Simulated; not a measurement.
# Phonons of TiNiB in the AlB2 type

The plan: relax TiNiB in the AlB2 type, check its phonons, and, if the lattice is stable, compute its Eliashberg function and ρ(T).

Method: DFT PBEsol, scalar-relativistic, plane waves, PAW; PAW set soft_1.

The structure was built from a prototype and need not be the compound's stable phase.

## (1) Starting point

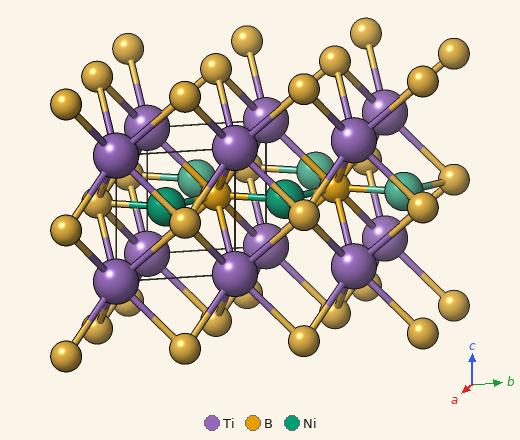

The starting structure, seen slightly off an axis (titanium purple, boron orange, nickel teal). 1×2×1 cells are drawn. Some periodic images of atoms are drawn too.

## (2) Rough relaxation

The start is far from rest, so a relaxation with loose thresholds does the first part.

Contents of input.yaml:

```yaml
crystal:
  lattice:
    - [3.39417, 0.0, 0.0]
    - [-1.69708, 2.93943, 0.0]
    - [0.0, 0.0, 3.56387]
  atoms:
    - { symbol: Ti, position: [0.0, 0.0, 0.0] }
    - { symbol: B, position: [0.33333333, 0.66666667, 0.5] }
    - { symbol: Ni, position: [0.66666667, 0.33333333, 0.5] }
kpoints:
  mp_grid: { grid: [6, 6, 6] }
hamiltonian:
  xc: pbesol
  pseudopotentials: { kind: paw, paw: { folder: soft_1 }, xc_functional: pbe }
scf:
  occupations: { method: gaussian, width: 0.1 }
output:
  forces: true
  stress: true
  eigenvalues: true
relax:
  adjacent_minimum: "off"
  f_tol: 0.05
  max_steps: 80
  cell: { stress_tol: 0.5 }
```

Command:

```
$ dft run input.yaml --threads 4 --pin off --max-ram 12288MiB --backend cpu --events-out ev --progress --plain --runs-dir out
```

Numbers of over 12 decimals in the logs are rounded to 6 here.

Log:

```text
The last accepted step is kept in <dir> (removed where the run ends without a failure and the disk answers)
Engine: dft, aarch64-unknown-linux-gnu
Pseudopotentials: kind: paw
Pseudopotential: Ti, paw, valence charge 12, recommended cutoff 420 eV (normal), soft_1/Ti.paw
Pseudopotential: B, paw, valence charge 3, recommended cutoff 420 eV (normal), soft_1/B.paw
Pseudopotential: Ni, paw, valence charge 18, recommended cutoff 420 eV (normal), soft_1/Ni.paw
Functional definition: PBEsol
  exchange = pbesol_x
  correlation = pbesol_c
Crystal: 3 atoms, lattice volume = 35.556 Å³
Basis set: ecut = 420 eV, 719 PW (Γ), exchange–correlation on 48×48×48 points (8 copies of the dense FFT grid, shifted against one another)
Bands: 21, of which v1, the nominal top of the filled ones, is band 17 counted from 1 (16 counted from 0)
Symmetry: 12 space group operations
Space group: P-6m2 (ITA 187), of the structure as read, at distance tolerance 3.3e-5 Å
k-points: 28 of 216 (time reversal used)
Non-local potential: Ti, projectors of the file, l = 0: 3, l = 1: 2, l = 2: 3, l = 3: 1
Non-local potential: B, projectors of the file, l = 0: 2, l = 1: 2, l = 2: 1
Non-local potential: Ni, projectors of the file, l = 0: 3, l = 1: 2, l = 2: 3, l = 3: 1
PAW form: soft (Blöchl's): semilocal exchange-correlation on the pseudo side does not see the compensation charge
PAW frozen core: Ti, regenerated for the run's functional, and the local potential with it (the file was generated under x = pbe(κ = 0.804, μ = 0.219515), c = pbe(β = 0.066725))
PAW frozen core: B, regenerated for the run's functional, and the local potential with it (the file was generated under x = pbe(κ = 0.804, μ = 0.219515), c = pbe(β = 0.066725))
PAW frozen core: Ni, regenerated for the run's functional, and the local potential with it (the file was generated under x = pbe(κ = 0.804, μ = 0.219515), c = pbe(β = 0.066725))
PAW one-centre angular grid: Ti, 590 points (default); XC on 64 Gauss nodes
PAW one-centre angular grid: B, 110 points (default); XC on 64 Gauss nodes
PAW one-centre angular grid: Ni, 590 points (default); XC on 64 Gauss nodes
Initial density: superposition of atomic densities (chi_scale 0.1, normalization cell, long waves kept (reshape's long-wave potential 0.00 eV rms))
Initial wavefunctions: pseudopotential atomic-orbital guess
Functional: x = pbesol(κ = 0.804, μ = 0.123457), c = pbesol(β = 0.046)
SCF iter   1: F=—  HF=-8433.561393 eV  |F-HF|=—  |Δ(HF+E_count)|=         —  Δρ=1.00e-1  dr2=4.76e0  ethr=3.10e-3  ⟨swp⟩=3.9  Hψ=2208  notcnv=0
preconditioner: auto → none  [metal: Δε(μ)=0.008 eV  Ē_g=5.755 eV  σ=0.100 eV  W_gap=0.05  n_scr=8 (ndim 8)  ℏωp=25.7 eV  f_vac=0.000  D(μ)=3.67/eV (n_scr^D=58)  sad-step TF]
SCF iter   2: F=—  HF=-8433.059632 eV  |F-HF|=—  |Δ(HF+E_count)|=   5.02e-1  Δρ=7.12e-2  dr2=3.20e0  ethr=3.10e-3  ⟨swp⟩=2.2  Hψ=1111  notcnv=0  defer=9
SCF iter   3: F=—  HF=-8432.593924 eV  |F-HF|=—  |Δ(HF+E_count)|=   4.66e-1  Δρ=1.67e-2  dr2=8.43e-2  ethr=3.10e-3  ⟨swp⟩=2.4  Hψ=962  notcnv=0  defer=9
SCF iter   4: F=—  HF=-8432.581323 eV  |F-HF|=—  |Δ(HF+E_count)|=   1.26e-2  Δρ=6.59e-3  dr2=1.31e-2  ethr=2.55e-4  ⟨swp⟩=2.2  Hψ=933  notcnv=0  defer=4
SCF iter   5: F=—  HF=-8432.580669 eV  |F-HF|=—  |Δ(HF+E_count)|=   6.53e-4  Δρ=8.88e-4  dr2=1.45e-4  ethr=3.98e-5  ⟨swp⟩=2.4  Hψ=791  notcnv=0  defer=4
SCF iter   6: F=—  HF=-8432.580723 eV  |F-HF|=—  |Δ(HF+E_count)|=   5.35e-5  Δρ=2.26e-4  dr2=1.24e-5  ethr=4.40e-7  ⟨swp⟩=2.0  Hψ=971  notcnv=0  defer=4
SCF iter   7: F=—  HF=-8432.580734 eV  |F-HF|=—  |Δ(HF+E_count)|=   1.08e-5  Δρ=7.10e-5  dr2=9.84e-7  ethr=3.76e-8  ⟨swp⟩=2.2  Hψ=842  notcnv=0  defer=4
SCF iter   8: F=-8432.580734 eV  HF=-8432.580734 eV  |F-HF|=3.45e-8  |Δ(HF+E_count)|=   1.29e-7  Δρ=1.32e-5  dr2=3.85e-8  ethr=3.03e-10  ⟨swp⟩=5.6  Hψ=2556  notcnv=0
SCF 1 converged in 8 iterations: F = -8432.580734 eV  dr2 = 3.85e-8
  greatest PAW one-centre occupation: 1.000 electrons in one spin orbital (limit 2), on the Ni atom at site 2 (counted from 0), in its partial waves of l = 1
relax step   1: F+E_penalty+E_count = -8432.58073361 eV  Δ(F+E_penalty+E_count) = +0.000e0 eV  max|allowed force component| = 1.035e-16 eV/Å  Δτ_max = 0.0000 Å  P = -11.473 GPa  Ω = 35.556 Å³  (8 SCF iters, dr2 threshold 1.00e-7 eV, accepted)
Crystal: 3 atoms, lattice volume = 33.362 Å³
Basis set: ecut = 420 eV, 635 PW (Γ), exchange–correlation on 48×48×48 points (8 copies of the dense FFT grid, shifted against one another)
Initial density: handed on by an earlier stage of this run
Initial wavefunctions: those handed on with the density
iter 1 solved again at ethr=2.53e-4 eV; its pass at ethr=3.10e-3 eV (dr2=8.36e-2 eV) is discarded
SCF iter   1: F=—  HF=-8432.723834 eV  |F-HF|=—  |Δ(HF+E_count)|=         —  Δρ=1.58e-2  dr2=8.32e-2  ethr=2.53e-4  ⟨swp⟩=1.0  Hψ=3742  notcnv=0
preconditioner: auto → none  [metal: Δε(μ)=0.030 eV  Ē_g=5.356 eV  σ=0.100 eV  W_gap=0.17  n_scr=8 (ndim 8)  ℏωp=26.5 eV  f_vac=0.000  D(μ)=5.14/eV (n_scr^D=82)]
SCF iter   2: F=—  HF=-8432.707857 eV  |F-HF|=—  |Δ(HF+E_count)|=   1.60e-2  Δρ=2.68e-3  dr2=1.73e-3  ethr=2.52e-4  ⟨swp⟩=2.0  Hψ=928  notcnv=0
SCF iter   3: F=—  HF=-8432.707646 eV  |F-HF|=—  |Δ(HF+E_count)|=   2.11e-4  Δρ=8.53e-4  dr2=1.20e-4  ethr=5.25e-6  ⟨swp⟩=2.0  Hψ=985  notcnv=0
SCF iter   4: F=—  HF=-8432.707662 eV  |F-HF|=—  |Δ(HF+E_count)|=   1.66e-5  Δρ=4.76e-4  dr2=3.66e-5  ethr=3.64e-7  ⟨swp⟩=2.0  Hψ=861  notcnv=0
SCF iter   5: F=—  HF=-8432.707670 eV  |F-HF|=—  |Δ(HF+E_count)|=   7.57e-6  Δρ=7.20e-5  dr2=2.37e-6  ethr=1.11e-7  ⟨swp⟩=2.4  Hψ=883  notcnv=0
SCF iter   6: F=-8432.707669 eV  HF=-8432.707669 eV  |F-HF|=4.78e-8  |Δ(HF+E_count)|=   9.10e-7  Δρ=1.65e-5  dr2=6.60e-8  ethr=9.09e-10  ⟨swp⟩=6.9  Hψ=3046  notcnv=0
SCF 2 converged in 6 iterations: F = -8432.707669 eV  dr2 = 6.60e-8
relax step   2: F+E_penalty+E_count = -8432.70766893 eV  Δ(F+E_penalty+E_count) = -1.269e-1 eV  max|allowed force component| = 9.637e-17 eV/Å  Δτ_max = 0.0000 Å  P = -1.521 GPa  Ω = 33.362 Å³  energy of the carried Pulay correction = +1.171e-3 eV  (6 SCF iters, dr2 threshold 3.00e-7 eV, accepted)
Crystal: 3 atoms, lattice volume = 32.276 Å³
Basis set: ecut = 420 eV, 623 PW (Γ), exchange–correlation on 48×48×48 points (8 copies of the dense FFT grid, shifted against one another)
iter 1 solved again at ethr=7.44e-5 eV; its pass at ethr=3.10e-3 eV (dr2=2.46e-2 eV) is discarded
SCF iter   1: F=—  HF=-8432.766287 eV  |F-HF|=—  |Δ(HF+E_count)|=         —  Δρ=8.86e-3  dr2=2.43e-2  ethr=7.44e-5  ⟨swp⟩=2.0  Hψ=3886  notcnv=0
preconditioner: auto → none  [metal: Δε(μ)=0.021 eV  Ē_g=5.486 eV  σ=0.100 eV  W_gap=0.12  n_scr=8 (ndim 8)  ℏωp=26.9 eV  f_vac=0.000  D(μ)=4.85/eV (n_scr^D=70)]
SCF iter   2: F=—  HF=-8432.758758 eV  |F-HF|=—  |Δ(HF+E_count)|=   7.53e-3  Δρ=2.61e-3  dr2=1.20e-3  ethr=7.37e-5  ⟨swp⟩=2.1  Hψ=861  notcnv=0
SCF iter   3: F=—  HF=-8432.758548 eV  |F-HF|=—  |Δ(HF+E_count)|=   2.10e-4  Δρ=8.29e-4  dr2=1.01e-4  ethr=3.63e-6  ⟨swp⟩=2.4  Hψ=1027  notcnv=0
SCF iter   4: F=—  HF=-8432.758564 eV  |F-HF|=—  |Δ(HF+E_count)|=   1.66e-5  Δρ=2.74e-4  dr2=1.26e-5  ethr=3.07e-7  ⟨swp⟩=2.4  Hψ=990  notcnv=0
SCF iter   5: F=—  HF=-8432.758564 eV  |F-HF|=—  |Δ(HF+E_count)|=   9.94e-8  Δρ=1.06e-4  dr2=2.39e-6  ethr=3.82e-8  ⟨swp⟩=2.7  Hψ=1030  notcnv=0
SCF iter   6: F=-8432.758564 eV  HF=-8432.758564 eV  |F-HF|=1.34e-8  |Δ(HF+E_count)|=   5.83e-7  Δρ=5.14e-6  dr2=4.57e-9  ethr=9.09e-10  ⟨swp⟩=4.9  Hψ=3274  notcnv=0
SCF 3 converged in 6 iterations: F = -8432.758564 eV  dr2 = 4.57e-9
relax step   3: F+E_penalty+E_count = -8432.75856364 eV  Δ(F+E_penalty+E_count) = -5.089e-2 eV  max|allowed force component| = 7.710e-17 eV/Å  Δτ_max = 0.0000 Å  P = +4.002 GPa  Ω = 32.276 Å³  energy of the carried Pulay correction = +1.774e-3 eV  (6 SCF iters, dr2 threshold 3.00e-7 eV, accepted)
[...]
relax step   4: F+E_penalty+E_count = -8432.86327475 eV  Δ(F+E_penalty+E_count) = -1.047e-1 eV  max|allowed force component| = 1.018e-16 eV/Å  Δτ_max = 0.0000 Å  P = +7.281 GPa  Ω = 31.434 Å³  energy of the carried Pulay correction = +2.250e-3 eV  (6 SCF iters, dr2 threshold 3.00e-7 eV, accepted)
[...]
relax step   5: F+E_penalty+E_count = -8432.95131083 eV  Δ(F+E_penalty+E_count) = -8.804e-2 eV  max|allowed force component| = 7.247e-17 eV/Å  Δτ_max = 0.0000 Å  P = +8.506 GPa  Ω = 30.955 Å³  energy of the carried Pulay correction = +2.523e-3 eV  (6 SCF iters, dr2 threshold 3.00e-7 eV, accepted)
[...]
relax step   6: F+E_penalty+E_count = -8432.99142777 eV  Δ(F+E_penalty+E_count) = -4.012e-2 eV  max|allowed force component| = 8.866e-17 eV/Å  Δτ_max = 0.0000 Å  P = +1.114 GPa  Ω = 31.422 Å³  energy of the carried Pulay correction = +2.227e-3 eV  (6 SCF iters, dr2 threshold 3.00e-7 eV, accepted)
[...]
relax step   7: F+E_penalty+E_count = -8433.01494489 eV  Δ(F+E_penalty+E_count) = -2.352e-2 eV  max|allowed force component| = 1.667e-16 eV/Å  Δτ_max = 0.0000 Å  P = -2.560 GPa  Ω = 32.198 Å³  energy of the carried Pulay correction = +1.785e-3 eV  (6 SCF iters, dr2 threshold 3.00e-7 eV, accepted)
[...]
relax step   8: F+E_penalty+E_count = -8433.01929739 eV  Δ(F+E_penalty+E_count) = -4.353e-3 eV  max|allowed force component| = 1.160e-16 eV/Å  Δτ_max = 0.0000 Å  P = +0.075 GPa  Ω = 31.767 Å³  energy of the carried Pulay correction = +2.033e-3 eV  (6 SCF iters, dr2 threshold 3.00e-7 eV, accepted)
Basis set: ecut = 420 eV, 627 PW (Γ), exchange–correlation on 48×48×40 points (8 copies of the dense FFT grid, shifted against one another)
Initial wavefunctions: pseudopotential atomic-orbital guess (no wavefunctions were taken with the density)
iter 1 solved again at ethr=3.50e-8 eV; its pass at ethr=3.10e-3 eV (dr2=1.16e-5 eV) is discarded
SCF iter   1: F=—  HF=-8433.019330 eV  |F-HF|=—  |Δ(HF+E_count)|=         —  Δρ=9.38e-4  dr2=1.51e-5  ethr=3.50e-8  ⟨swp⟩=3.0  Hψ=4012  notcnv=0
preconditioner: auto → none  [metal: Δε(μ)=0.091 eV  Ē_g=5.496 eV  σ=0.100 eV  W_gap=0.45  n_scr=8 (ndim 8)  ℏωp=27.2 eV  f_vac=0.000  D(μ)=2.24/eV (n_scr^D=26)]
SCF iter   2: F=—  HF=-8433.019380 eV  |F-HF|=—  |Δ(HF+E_count)|=   5.01e-5  Δρ=5.00e-4  dr2=7.83e-6  ethr=3.50e-8  ⟨swp⟩=2.4  Hψ=913  notcnv=0
SCF iter   3: F=—  HF=-8433.019371 eV  |F-HF|=—  |Δ(HF+E_count)|=   8.99e-6  Δρ=1.32e-4  dr2=2.90e-6  ethr=2.37e-8  ⟨swp⟩=2.1  Hψ=768  notcnv=0
SCF iter   4: F=—  HF=-8433.019391 eV  |F-HF|=—  |Δ(HF+E_count)|=   2.01e-5  Δρ=1.33e-5  dr2=5.17e-9  ethr=8.80e-9  ⟨swp⟩=2.0  Hψ=775  notcnv=0
iter 5 did not close the SCF: its close was put off for the readings that it lacked (scf_convergence_deferred on its scf_iter line)
SCF iter   5: F=-8433.019391 eV  HF=-8433.019391 eV  |F-HF|=1.51e-10  |Δ(HF+E_count)|=   9.04e-9  Δρ=2.20e-6  dr2=4.49e-10  ethr=1.57e-11  ⟨swp⟩=2.1  Hψ=946  notcnv=0
SCF iter   6: F=-8433.019391 eV  HF=-8433.019391 eV  |F-HF|=1.82e-12  |Δ(HF+E_count)|=  1.55e-10  Δρ=2.13e-7  dr2=4.59e-12  ethr=1.36e-12  ⟨swp⟩=2.2  Hψ=1864  notcnv=0
SCF 9 converged in 6 iterations: F = -8433.019391 eV  dr2 = 4.59e-12
relax step   9: F+E_penalty+E_count = -8433.01939090 eV  Δ(F+E_penalty+E_count) = -9.350e-5 eV  max|allowed force component| = 1.029e-16 eV/Å  Δτ_max = 0.0000 Å  P = +0.164 GPa  Ω = 31.767 Å³  stress off target by 2.19e-1 GPa  SCF on the basis re-selected at this cell (its energy is not comparable with the rows above)  (6 SCF iters)
basis re-selected at this cell: Δ(F+E_penalty+E_count) = -9.350e-5 eV, ΔP = +0.088 GPa vs the last step (what re-selecting the basis moved, of the pressure what is left beyond the Pulay correction that the steps carried, after the strain that the cell walked since its last selection, with what the two solves' SCF thresholds leave and, on support functions, any second-order correction that the steps lacked; it is no measure of the basis error at this ecutwfc). The dense FFT grid was sized anew with the basis: this SCF ran on 24×24×20 points, the steps before it on 24×24×24, so part of this shift can come from that change (see relax.cell in the input reference). [rest of the remark cut]
SCF converged after 6 iterations
Free energy (F): -8433.019391 eV
Harris-Foulkes:  -8433.019391 eV  (|F-HF|=1.82e-12)
Internal energy: -8433.008201 eV  (E = F + TS)
E sigma→0 (E₀):  -8433.013796 eV
Entropy (-TS):   -0.011190 eV (-3.730 meV/atom)
Fermi energy:    15.693758 eV
--- Per-component energies (eV) ---
  E_band       = -439.250260
  E_kinetic    = 670.170621
  E_local      = -4204.822846  (includes V_loc(G=0)·N_el)
  E_nonlocal   = -47.839676
  E_hartree    = 2121.248775
  E_xc         = -262.074988
  E_vxc        = -331.653443  (∫ρ·V_xc dr)
  E_paw        = -2711.102784  (= ΣΔE_a)
  E_vpaw       = -767.603198  (= ΣTr[D̂ρ^β])
  E_aug_tail   = 0.000810  (compensation charges beyond the density's cutoff)
  E_ewald      = -3998.939498
  E_core_change = 0.351385  (= ΣΔE_core)
  E_smearing   = -0.011190  (= −TS)
  E_closure    = 0.000000  (closes the sum)
  Σ components = -8433.019391   (vs F -8433.019391, Δ=0.00e0)
--- Forces (eV/Å), atoms counted from 1 ---
  atom   1  Ti    -0.00000000     0.00000000    -0.00000000
  atom   2  B     -0.00000000     0.00000000     0.00000000
  atom   3  Ni     0.00000000    -0.00000000    -0.00000000
  max |Σ_I F_I| component: 1.35e-16 eV/Å
--- Stress (GPa, compression-positive) ---
        0.218839      -0.000000       0.000000
        0.000000       0.218839       0.000000
        0.000000       0.000000       0.053252
  P = ⅓ Tr σ = 0.1636 GPa (1.636 kbar)
--- Band table (eV; the first three rows and the last of 28) ---
  k-point 0: bands = [... 13 lower, 13.5722, 15.1114, 15.1114, 15.6181, 18.0393, 18.0393, 19.0742, 21.5544]
  k-point 1: bands = [... 13 lower, 13.3275, 15.4799, 15.4799, 15.7280, 17.7255, 17.7255, 18.2032, 21.4528]
  k-point 2: bands = [... 13 lower, 12.7929, 15.0454, 16.4195, 16.4195, 17.4112, 17.4112, 18.6320, 20.5174]
  k-point 27: bands = [... 13 lower, 13.5568, 14.2033, 14.6157, 14.7301, 15.1286, 18.5461, 19.7884, 19.9113]
--- Relaxed structure (8 steps of the walk, 8 accepted, 1 SCFs on fresh bases) ---
  F+E_penalty+E_count = -8433.01939090 eV   max|allowed force component| = 1.029e-16 eV/Å   (the final SCF, on the basis selected at the relaxed cell)
  cell:  # Å, volume = 31.7670 Å³
    - [3.562304, -3.02975394036578e-6, 0.0]
    - [-1.781150, 3.085048, 0.0]
    - [0.0, 0.0, 2.890567]
  atoms:
    - { symbol: Ti, position: [0, 0, 0.0] }
    - { symbol: B, position: [0.333333, 0.666667, 0.500000] }
    - { symbol: Ni, position: [0.666667, 0.333333, 0.500000] }
```

Elapsed: 6.3 s, on 4 threads of Arm Neoverse V2, shared host; peak memory 0.43 GiB.

This run has no spin polarisation, although Ni can carry a moment.

The steps of the relaxation:

```csv
step,energy less that of the first step (eV),largest force component (eV/Å),pressure (GPa),volume (Å³)
1,0.0000,0.0000,-11.47,35.56
2,-0.1269,0.0000,-1.52,33.36
3,-0.1778,0.0000,4.00,32.28
4,-0.2825,0.0000,7.28,31.43
5,-0.3706,0.0000,8.51,30.96
6,-0.4107,0.0000,1.11,31.42
7,-0.4342,0.0000,-2.56,32.20
8,-0.4386,0.0000,0.08,31.77
9*,-0.4387,0.0000,0.16,31.77
```

Relaxation steps marked * repeat the geometry before them on a plane-wave basis chosen anew for their cell, so energy and pressure can jump there.

The run keeps the 12 symmetry operations that it works with, so distortions that break them were not tested.

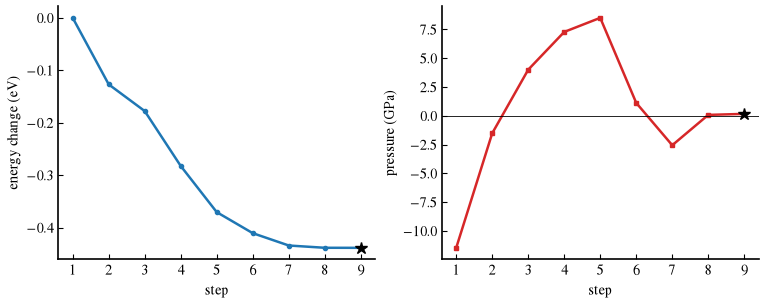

Energy and pressure along the relaxation. Stars mark steps on a basis chosen anew.

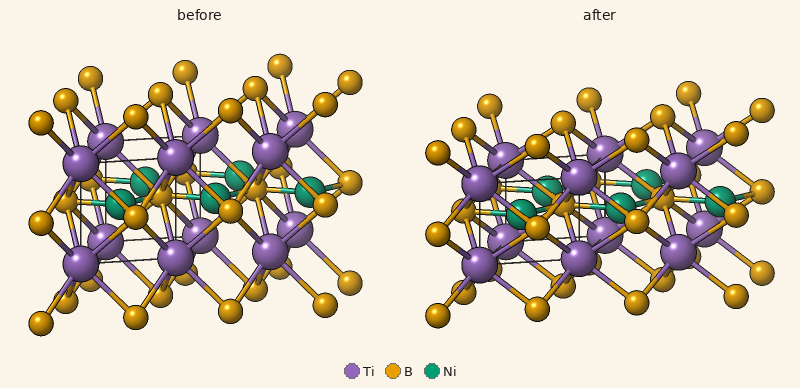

The structure before and after the relaxation, drawn at the same scale.

```csv
cell as run,before,after,change
a (Å),3.394,3.562,+5.0 %
b (Å),3.394,3.562,+5.0 %
c (Å),3.564,2.891,-18.9 %
volume (Å³/atom),11.85,10.59,-10.7 %
```

The relaxed structure:

```xyz
3
Lattice="3.5623 0.0000 0.0000 -1.7811 3.0850 0.0000 0.0000 0.0000 2.8906" Properties=species:S:1:pos:R:3 pbc="T T T"
Ti    0.0000    0.0000    0.0000
B     0.0000    2.0567    1.4453
Ni    1.7812    1.0283    1.4453
```

This step gave:

- pressure: 0.1636 GPa
- volume per atom: 10.59 Å³/atom
- metallic on mesh: yes
- gap on the k-mesh: 0 eV

The largest force is now zero by symmetry and the largest stress component 0.22 GPa.

## (3) Relaxing cell and atoms

The structure is brought to rest under this functional.

input.yaml, the sections that differ from step 2:

```yaml
crystal:
  lattice:
    - [3.5623043611, -3.0298e-06, 0.0]
    - [-1.7811495567, 3.0850475876, 0.0]
    - [0.0, 0.0, 2.8905672681]
  atoms:
    - { symbol: Ti, position: [0.0, 0.0, 0.0] }
    - { symbol: B, position: [0.3333333333, 0.6666666667, 0.5] }
    - { symbol: Ni, position: [0.6666666667, 0.3333333333, 0.5] }
kpoints:
  mp_grid: { grid: [9, 9, 10] }
relax:
  adjacent_minimum: "off"
  f_tol: 0.005
  max_steps: 80
  cell: { stress_tol: 0.05 }
# hamiltonian, scf, output: as in step 2
```

Log:

```text
[the first part of the log is left out]
  E_paw        = -2711.221313  (= ΣΔE_a)
  E_vpaw       = -767.814228  (= ΣTr[D̂ρ^β])
  E_aug_tail   = 0.000814  (compensation charges beyond the density's cutoff)
  E_ewald      = -3999.153769
  E_core_change = 0.351385  (= ΣΔE_core)
  E_smearing   = -0.011672  (= −TS)
  E_closure    = 0.000000  (closes the sum)
  Σ components = -8433.003395   (vs F -8433.003395, Δ=0.00e0)
[...]
--- Stress (GPa, compression-positive) ---
        0.005836       0.000000       0.000000
        0.000000       0.005836      -0.000000
        0.000000       0.000000       0.003161
  P = ⅓ Tr σ = 0.0049 GPa (0.049 kbar)
--- Band table (eV; the first three rows and the last of 72) ---
[...]
--- Relaxed structure (4 steps of the walk, 4 accepted, 1 SCFs on fresh bases) ---
[...]
cell:  # Å, volume = 31.7536 Å³
    - [3.569756, -3.036118490424369e-6, 0]
    - [-1.784876, 3.091501, 0]
    - [0, 0, 2.877302]
  atoms:
    - { symbol: Ti, position: [0, 0, 0] }
    - { symbol: B, position: [0.333333, 0.666667, 0.5] }
    - { symbol: Ni, position: [0.666667, 0.333333, 0.5] }
```

The job ended after 6.3 s (4 threads; peak memory 0.49 GiB; 23 s of CPU time).

Step by step:

```csv
step,energy less that of the first step (eV),largest force component (eV/Å),pressure (GPa),volume (Å³)
1,0.0000,0.0000,0.16,31.77
2,-0.0004,0.0000,0.19,31.74
3,-0.0005,0.0000,-0.05,31.76
4,-0.0005,0.0000,0.00,31.75
5,-0.0005,0.0000,0.00,31.75
```

The log counts 1 steps on a newly chosen plane-wave basis, not all of them marked here; energy and pressure can jump at such steps.

```csv
"conventional cell, symmetrised",before,after,change
a (Å),3.562,3.570,+0.2 %
b (Å),3.562,3.570,+0.2 %
c (Å),2.891,2.877,-0.5 %
volume (Å³/atom),10.59,10.58,-0.0 %
```

The relaxed structure:

```xyz
3
Lattice="3.5698 0.0000 0.0000 -1.7849 3.0915 0.0000 0.0000 0.0000 2.8773" Properties=species:S:1:pos:R:3 pbc="T T T"
Ti    0.0000    0.0000    0.0000
B     0.0000    2.0610    1.4387
Ni    1.7849    1.0305    1.4387
```

This step gave:

| Item | Value |
| --- | --- |
| pressure | 0.004944 GPa |
| volume per atom | 10.58 Å³/atom |

The largest force is now zero by symmetry and the largest stress component 0.0058 GPa.

(Continued in part 2 of 3.)

[Logs are printed without paths, hosts, clocks, repeated set-up lines and the standing remarks that a program may print on its own settings, such as how far it seeks lower states.]

[Hosts, paths, dates, database ids (printed as entryN), source tags and the programs' standing remarks are cut or masked in the printed files.]
